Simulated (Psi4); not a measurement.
# ROMP2/CBS (density fitting, density fitting for correlation, extrapolation mp2/cc-pv[tq]z) run of CH3O (SMILES C[O])

Aim: the energy change on altering one bond length of CH3O at ROMP2/CBS (density fitting, density fitting for correlation, extrapolation mp2/cc-pv[tq]z), from 2 runs. 

The calculation is run with Psi4 1.11.

3 further runs of the same task are left out: 1 that didn't finish, 2 set aside as unsound or not needed.

## Step 1: Starting point

CH3O has 5 atoms, charge 0, and is taken as a doublet. As SMILES, `C[O]`. Geometry: relaxed at PBE0-D4/def2-TZVP.

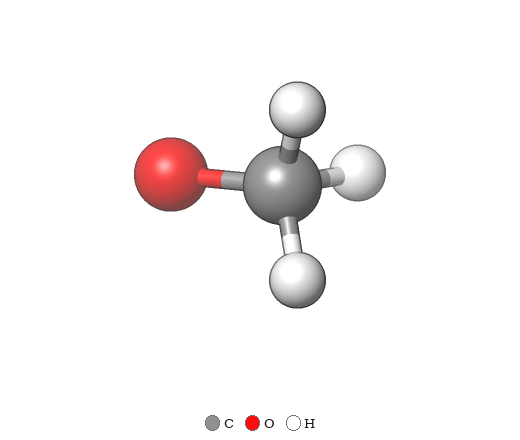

The structure, seen from a chosen angle (carbon grey, oxygen red, hydrogen white).

## Step 2: A single-point energy at ROMP2/CBS (density fitting, density fitting for correlation, extrapolation mp2/cc-pv[tq]z)

ch3o.inp

```
memory 1.6 GB

molecule mol {
  0 2
  C
  O 1 1.355081
  H 1 1.108167 2 105.31846
  H 1 1.099945 3 106.18171 2 120.63149
  H 1 1.100068 4 111.47627 3 -115.19143
}

set reference rohf
set freeze_core true

e_tot, wfn = energy('mp2/cc-pv[tq]z', return_wfn=True)
print_variables()
```

The run is started by

```
$ psi4 -n 1 ch3o.inp ch3o.out
```

ch3o.out:

```text
Psi4 1.11 release

  //>>>>>>>>>>>>>>>>>>>>>>>>>>>>>>>>>>>//
  //          CBS Computations         //
  //<<<<<<<<<<<<<<<<<<<<<<<<<<<<<<<<<<<//

    -----------------------------------------------------------------------
                               Psi4 1.11 release

    h
    h
    h

    -----------------------------------------------------------------------

    Memory:     1.5 GiB
    Threads:    1
                ecpint, einsums, f̶o̶r̶t̶e̶, gauxc, gcp, g̶d̶m̶a̶, geometric, g̶p̶u̶_̶d̶f̶c̶c̶,
                i̶n̶t̶e̶g̶r̶a̶t̶o̶r̶x̶x̶, i̶p̶i̶, libefp, m̶d̶i̶, m̶p̶2̶d̶, m̶r̶c̶c̶, ooo,
                o̶p̶e̶n̶f̶e̶r̶m̶i̶o̶n̶p̶s̶i̶4̶, pcmsolver, p̶s̶i̶4̶f̶o̶c̶k̶c̶i̶, p̶s̶i̶x̶a̶s̶,
                p̶y̶e̶i̶n̶s̶u̶m̶s̶, r̶e̶s̶p̶, s̶i̶m̶i̶n̶t̶, s̶n̶s̶m̶p̶2̶,
                v̶2̶r̶d̶m̶_̶c̶a̶s̶s̶c̶f̶

    SCF Algorithm Type (re)set to DF.

   => Loading Basis Set <=

    Name: CC-PVQZ
    Role: ORBITAL
    Keyword: BASIS

         ---------------------------------------------------------
                                   SCF
                             ROHF Reference
                        1 Threads,   1525 MiB Core
         ---------------------------------------------------------

  ==> Geometry <==

    Molecular point group: c1
    Full point group: C1

    Geometry (in Bohr), charge = 0, multiplicity = 2:

       Center              X                  Y                   Z               Mass
    ------------   -----------------  -----------------  -----------------  -----------------
         C           -0.000019780462    -0.011877673135    -1.248689143774    12.000000000000
         O           -0.000019780462    -0.011877673135     1.312042824038    15.994914619570
         H           -0.000019780462     2.007854868332    -1.801924938129     1.007825032230
         H           -1.717714271735    -0.839275406763    -2.076635386217     1.007825032230
         H            1.718283505070    -0.838646750377    -2.076583704110     1.007825032230

  Running in c1 symmetry.

  Rotational constants: A =      5.26491  B =      0.94512  C =      0.93828 [cm^-1]
  Rotational constants: A = 157838.06399  B =  28333.93793  C =  28128.88089 [MHz]
  Nuclear repulsion =   34.543435115074345

  Charge       = 0
  Multiplicity = 2
  Electrons    = 17
  Nalpha       = 9
  Nbeta        = 8

  ==> Algorithm <==

  SCF Algorithm Type is DF.
  DIIS enabled.
  MOM disabled.
  Fractional occupation disabled.
  Guess Type is SAD.
  Energy threshold   = 1.00e-08
  Density threshold  = 1.00e-08
  Integral threshold = 1.00e-12

  ==> Primary Basis <==

  Basis Set: CC-PVQZ
    Blend: CC-PVQZ
    Number of shells: 60
    Number of basis functions: 200
    Number of Cartesian functions: 245
    Spherical Harmonics?: true
    Max angular momentum: 4

   => Loading Basis Set <=

    Name: (CC-PVQZ AUX)
    Role: JKFIT
    Keyword: DF_BASIS_SCF

  ==> Integral Setup <==

  DFHelper Memory: AOs need 0.120 GiB; user supplied 1.118 GiB.
  SCF_SUBTYPE=INCORE selected. In-core MEM_DF algorithm will be used.
  Using in-core AOs.

  ==> MemDFJK: Density-Fitted J/K Matrices <==

    J tasked:                   Yes
    K tasked:                   Yes
    wK tasked:                   No
    Memory [MiB]:              1144
    Algorithm:                 Core
    Schwarz Cutoff:           1E-12
    Mask sparsity (%):       0.0000
    Fitting Condition:        1E-10

   => Auxiliary Basis Set <=

  Basis Set: (CC-PVQZ AUX)
    Blend: CC-PVQZ-JKFIT
    Number of shells: 95
    Number of basis functions: 365
    Number of Cartesian functions: 482
    Spherical Harmonics?: true
    Max angular momentum: 5

  Minimum eigenvalue in the overlap matrix is 1.9708492469E-04.
  Reciprocal condition number of the overlap matrix is 2.5252511755E-05.
    Using symmetric orthogonalization.

  ==> Pre-Iterations <==

  SCF Guess: Superposition of Atomic Densities via on-the-fly atomic UHF (no occupation information).

   -------------------------
    Irrep   Nso     Nmo
   -------------------------
     A        200     200
   -------------------------
    Total     200     200
   -------------------------

  ==> Iterations <==

                           Total Energy        Delta E     RMS |[F,P]|

   @DF-ROHF iter SAD:  -113.64109488662902   -1.13641e+02   0.00000e+00
   @DF-ROHF iter   1:  -114.35850603173131   -7.17411e-01   1.34915e-03 DIIS
   @DF-ROHF iter   2:  -114.42333275419986   -6.48267e-02   1.18265e-03 DIIS
   @DF-ROHF iter   3:  -114.46087554445049   -3.75428e-02   2.73089e-04 DIIS
   @DF-ROHF iter   4:  -114.46799415529469   -7.11861e-03   9.38606e-05 DIIS
   @DF-ROHF iter   5:  -114.46836790654945   -3.73751e-04   2.20264e-05 DIIS
   @DF-ROHF iter   6:  -114.46839264765563   -2.47411e-05   6.83998e-06 DIIS
   @DF-ROHF iter   7:  -114.46839568463307   -3.03698e-06   1.85857e-06 DIIS
   @DF-ROHF iter   8:  -114.46839595500464   -2.70372e-07   6.14252e-07 DIIS
   @DF-ROHF iter   9:  -114.46839599786725   -4.28626e-08   2.20171e-07 DIIS
   @DF-ROHF iter  10:  -114.46839600384683   -5.97959e-09   1.15652e-07 DIIS
   @DF-ROHF iter  11:  -114.46839600572389   -1.87705e-09   4.94059e-08 DIIS
   @DF-ROHF iter  12:  -114.46839600613433   -4.10438e-10   1.89339e-08 DIIS
   @DF-ROHF iter  13:  -114.46839600621769   -8.33609e-11   1.61000e-08 DIIS
   @DF-ROHF iter  14:  -114.46839600628638   -6.86953e-11   1.56095e-08 DIIS
   @DF-ROHF iter  15:  -114.46839600638816   -1.01778e-10   1.51200e-08 DIIS
   @DF-ROHF iter  16:  -114.46839600690819   -5.20032e-10   1.24478e-08 DIIS
   @DF-ROHF iter  17:  -114.46839600781797   -9.09779e-10   4.78842e-09 DIIS
  Energy and wave function converged.

  ==> Post-Iterations <==

[... 21 lines left out ...]
    Final Occupation by Irrep:
[... 6 lines left out ...]
  @DF-ROHF Final Energy:  -114.46839600781797
[... 3 lines left out ...]
    Nuclear Repulsion Energy =             34.5434351150743453
    One-Electron Energy =                -224.5165267551891475
    Two-Electron Energy =                  75.5046956322968299
    Total Energy =                       -114.4683960078179723
[... 14 lines left out ...]
 Dipole X            :         -0.0002512            0.0002725            0.0000213
 Dipole Y            :         -0.1171929            0.1636453            0.0464524
 Dipole Z            :          2.2277590           -2.9509363           -0.7231773
[... 34 lines left out ...]
	 Reference Energy          =    -114.4683960078179723 [Eh]
	 Singles Energy            =      -0.0038590262411482 [Eh]
	 Same-Spin Energy          =      -0.0874943183340223 [Eh]
	 Opposite-Spin Energy      =      -0.3121200296833275 [Eh]
	 Correlation Energy        =      -0.4034733742584980 [Eh]
	 Total Energy              =    -114.8718693820764685 [Eh]
[... 5 lines left out ...]
	 SCS Same-Spin Energy      =      -0.0291647727780074 [Eh]
	 SCS Opposite-Spin Energy  =      -0.3745440356199930 [Eh]
	 SCS Correlation Energy    =      -0.4075678346391486 [Eh]
	 SCS Total Energy          =    -114.8759638424571250 [Eh]
[... 136 lines left out ...]
                           Total Energy        Delta E     RMS |[F,P]|
[... 1 line left out ...]
   @DF-ROHF iter SAD:  -113.64607158915967   -1.13646e+02   0.00000e+00
   @DF-ROHF iter   1:  -114.35189652362772   -7.05825e-01   2.60298e-03 DIIS
   @DF-ROHF iter   2:  -114.41678738306589   -6.48909e-02   2.27151e-03 DIIS
   @DF-ROHF iter   3:  -114.45254028957768   -3.57529e-02   5.29348e-04 DIIS
   @DF-ROHF iter   4:  -114.45940578158252   -6.86549e-03   1.73287e-04 DIIS
   @DF-ROHF iter   5:  -114.45973376835491   -3.27987e-04   4.00128e-05 DIIS
   @DF-ROHF iter   6:  -114.45975772938550   -2.39610e-05   1.13124e-05 DIIS
   @DF-ROHF iter   7:  -114.45975989332302   -2.16394e-06   3.34188e-06 DIIS
   @DF-ROHF iter   8:  -114.45976011698264   -2.23660e-07   1.12171e-06 DIIS
   @DF-ROHF iter   9:  -114.45976015589284   -3.89102e-08   3.70106e-07 DIIS
   @DF-ROHF iter  10:  -114.45976016114332   -5.25048e-09   1.72514e-07 DIIS
   @DF-ROHF iter  11:  -114.45976016236304   -1.21972e-09   6.80861e-08 DIIS
   @DF-ROHF iter  12:  -114.45976016256517   -2.02135e-10   3.42858e-08 DIIS
   @DF-ROHF iter  13:  -114.45976016263725   -7.20775e-11   3.04794e-08 DIIS
   @DF-ROHF iter  14:  -114.45976016271121   -7.39533e-11   2.96496e-08 DIIS
   @DF-ROHF iter  15:  -114.45976016300503   -2.93824e-10   2.68864e-08 DIIS
   @DF-ROHF iter  16:  -114.45976016390568   -9.00656e-10   1.53144e-08 DIIS
   @DF-ROHF iter  17:  -114.45976016426337   -3.57687e-10   3.93964e-09 DIIS
  Energy and wave function converged.
[... 1 line left out ...]
  ==> Post-Iterations <==

    Orbital Energies [Eh]
    ---------------------

    Doubly Occupied:

       1A    -20.597936     2A    -11.282102     3A     -1.342568
       4A     -0.905497     5A     -0.647783     6A     -0.613637
       7A     -0.596550     8A     -0.461065

    Singly Occupied:

       9A     -0.212278

    Virtual:

      10A      0.143602    11A      0.213772    12A      0.216126
      13A      0.252315    14A      0.371789    15A      0.399624
      16A      0.581940    17A      0.602949    18A      0.610811
[... 27 lines of this table left out ...]
     100A      7.455542   101A     10.181282   102A     13.674179

    Final Occupation by Irrep:
              A
    DOCC [     8 ]
    SOCC [     1 ]
    NA   [     9 ]
    NB   [     8 ]

  @DF-ROHF Final Energy:  -114.45976016426337

   => Energetics <=

    Nuclear Repulsion Energy =             34.5434351150743453
    One-Electron Energy =                -224.5192796435929949
    Two-Electron Energy =                  75.5160843642552635
    Total Energy =                       -114.4597601642633862

Computation Completed

Properties will be evaluated at   0.000000,   0.000000,   0.000000 [a0]

Properties computed using the SCF density matrix

 Multipole Moments:

 ------------------------------------------------------------------------------------
     Multipole            Electronic (a.u.)      Nuclear  (a.u.)        Total (a.u.)
 ------------------------------------------------------------------------------------

 L = 1.  Multiply by 2.5417464519 to convert [e a0] to [Debye]
 Dipole X            :         -0.0002534            0.0002725            0.0000191
 Dipole Y            :         -0.1146513            0.1636453            0.0489940
 Dipole Z            :          2.2296708           -2.9509363           -0.7212655
 Magnitude           :                                                    0.7229276

 ------------------------------------------------------------------------------------

	total time  =          0 seconds =       0.00 minutes

  //>>>>>>>>>>>>>>>>>>>>>>>>>>>>>>>>>>>//
  //               DFMP2               //
  //<<<<<<<<<<<<<<<<<<<<<<<<<<<<<<<<<<<//

   => Loading Basis Set <=

    Name: (CC-PVTZ AUX)
    Role: RIFIT
    Keyword: DF_BASIS_MP2

	 --------------------------------------------------------
	                          DF-MP2
	      2nd-Order Density-Fitted Moller-Plesset Theory
	          ROHF-MBPT(2) Wavefunction,   1 Threads

	 --------------------------------------------------------

	 --------------------------------------------------------
	                 NBF =   102, NAUX =   252
	 --------------------------------------------------------
	   CLASS    FOCC     OCC    AOCC    AVIR     VIR    FVIR
	   ALPHA       2       9       7      93      93       0
	    BETA       2       8       6      94      94       0
	 --------------------------------------------------------

	-----------------------------------------------------------
	 ==================> DF-MP2 Energies <====================
	-----------------------------------------------------------
	 Reference Energy          =    -114.4597601642633720 [Eh]
	 Singles Energy            =      -0.0037688642049912 [Eh]
	 Same-Spin Energy          =      -0.0835605673888393 [Eh]
	 Opposite-Spin Energy      =      -0.2872925895993523 [Eh]
	 Correlation Energy        =      -0.3746220211931829 [Eh]
	 Total Energy              =    -114.8343821854565618 [Eh]
	-----------------------------------------------------------
	 ================> DF-SCS-MP2 Energies <==================
	-----------------------------------------------------------
	 SCS Same-Spin Scale       =       0.3333333333333333 [-]
	 SCS Opposite-Spin Scale   =       1.2000000000000000 [-]
	 SCS Same-Spin Energy      =      -0.0278535224629464 [Eh]
	 SCS Opposite-Spin Energy  =      -0.3447511075192228 [Eh]
	 SCS Correlation Energy    =      -0.3763734941871604 [Eh]
	 SCS Total Energy          =    -114.8361336584505352 [Eh]
	-----------------------------------------------------------

	total time  =          0 seconds =       0.00 minutes

    Psi4 run time: 0:00:00.69

  //>>>>>>>>>>>>>>>>>>>>>>>>>>>>>>>>>>>//
  //            CBS Results            //
  //<<<<<<<<<<<<<<<<<<<<<<<<<<<<<<<<<<<//

   ==> Components <==

  ---------------------------------------------------------------------------------------------------------
                          Method / Basis                      Rqd      Energy [Eh]   Variable
  ---------------------------------------------------------------------------------------------------------
                              hf / cc-pvtz                     *     -114.45976016   HF TOTAL ENERGY
                             mp2 / cc-pvtz                     *     -114.83438219   MP2 TOTAL ENERGY
                              hf / cc-pvqz                     *     -114.46839601   HF TOTAL ENERGY
                             mp2 / cc-pvqz                     *     -114.87186938   MP2 TOTAL ENERGY
  ---------------------------------------------------------------------------------------------------------

   ==> Stages <==

  ---------------------------------------------------------------------------------------------------------
      Stage               Method / Basis                       Wt      Energy [Eh]   Scheme
  ---------------------------------------------------------------------------------------------------------
        scf                   hf / cc-pvqz                      1    -114.46839601   xtpl_highest_1
       corl                  mp2 / cc-pv[tq]z                   1    -114.89922490   corl_xtpl_helgaker_2
       corl                   hf / cc-pv[tq]z                  -1    -114.47469784   corl_xtpl_helgaker_2
  ---------------------------------------------------------------------------------------------------------

   ==> CBS <==

  ---------------------------------------------------------------------------------------------------------
      Stage               Method / Basis                               Energy [Eh]   Scheme
  ---------------------------------------------------------------------------------------------------------
        scf                   hf / cc-pvqz                           -114.46839601   xtpl_highest_1
       corl                  mp2 / cc-pv[tq]z                          -0.42452706   corl_xtpl_helgaker_2
      total                  CBS                                     -114.89292307
  ---------------------------------------------------------------------------------------------------------

  Variable Map:
  ----------------------------------------------------------------------------
  "CBS CORRELATION ENERGY"     =>      -0.424527064333
  "CBS NUMBER"                 =>       2.000000000000
  "CBS REFERENCE ENERGY"       =>    -114.468396007818
  "CBS TOTAL ENERGY"           =>    -114.892923072151
  "CURRENT CORRELATION ENERGY" =>      -0.424527064333
  "CURRENT ENERGY"             =>    -114.892923072151
  "CURRENT REFERENCE ENERGY"   =>    -114.468396007818
  "NUCLEAR REPULSION ENERGY"   =>      34.543435115074

  Array Variable Map:
  ----------------------------------------------------------------------------
  "CBS DIPOLE"                 =>       0.000022933750 ... -0.724572397918 1 by 3
  "CURRENT DIPOLE"             =>       0.000022933750 ... -0.724572397918 1 by 3

    Psi4 run time: 0:00:05.50
```

It took 6.6 s on 1 thread of Intel Xeon Platinum 8488C (Sapphire Rapids), shared host; peak memory 0.34 GiB.

(Part 1 of 2 ends here.)
